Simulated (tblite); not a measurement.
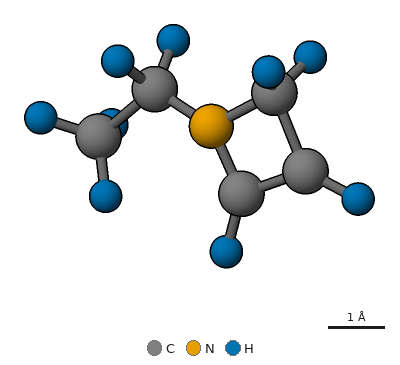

C$_{5}$H$_{9}$N (charge +1, multiplicity 2), before the relaxation. The picture is a ball-and-stick view, seen at a tilt.

Level of theory: GFN2-xTB geometry optimisation, gas phase (tblite 0.8.0).

```xyz
15

C     2.0786   -0.3085   -0.3216
C     0.8714    0.6379   -0.4571
N    -0.3502    0.0717   -0.4097
C    -0.8725   -1.0959   -0.0739
C    -2.0871   -0.5917    0.0960
C    -1.5644    0.7704   -0.2967
H     1.7599   -1.3536   -0.4493
H     2.8860   -0.0396   -1.0125
H     2.4745   -0.1283    0.7025
H     1.0520    1.1225   -1.4605
H     1.0162    1.4972    0.2690
H    -0.5421   -2.1587    0.0758
H    -3.0572   -1.0108    0.3829
H    -1.9931    1.1746   -1.2051
H    -1.6767    1.4210    0.6325
```

> What does the optimiser find from here?

The energy falls by 0.747 eV in 84 geometry steps. H9 moves most after the best rigid fit: 0.70 Å. By element the largest moves are H 0.70 Å, C 0.18 Å, N 0.17 Å. Near-neighbour distances that change, for instance: N3–C6 1.405 → 1.474 Å, C2–N3 1.347 → 1.406 Å, C4–C5 1.326 → 1.382 Å, C6–H15 1.140 → 1.091 Å. Among the angles between lasting bonds that change: C5–C6–H15 105.6° → 116.0°, N3–C4–H12 138.9° → 128.9°, C5–C4–H12 127.8° → 136.7°. Among other motions, torsion angles change about C1–C2 by about 40°. Cost: 0.38 s on 1 thread of Arm Neoverse V1, with other jobs on the host.

The structure at the end:

```xyz
15

C     2.0604   -0.3468   -0.3362
C     0.9494    0.6633   -0.5385
N    -0.3279    0.1445   -0.2609
C    -0.8215   -1.0539    0.0912
C    -2.1305   -0.6158    0.1539
C    -1.6658    0.7621   -0.2362
H     1.9401   -1.2013   -0.9989
H     3.0185    0.1156   -0.5533
H     2.0809   -0.7038    0.6916
H     0.9572    1.0443   -1.5742
H     1.1082    1.5558    0.0889
H    -0.2987   -1.9790    0.2475
H    -3.0837   -1.0464    0.3817
H    -2.0076    1.1304   -1.2042
H    -1.7836    1.5393    0.5199
```

The end point in the same view:

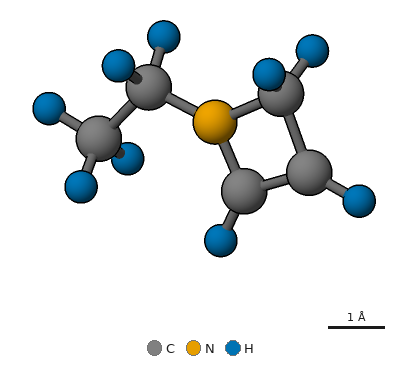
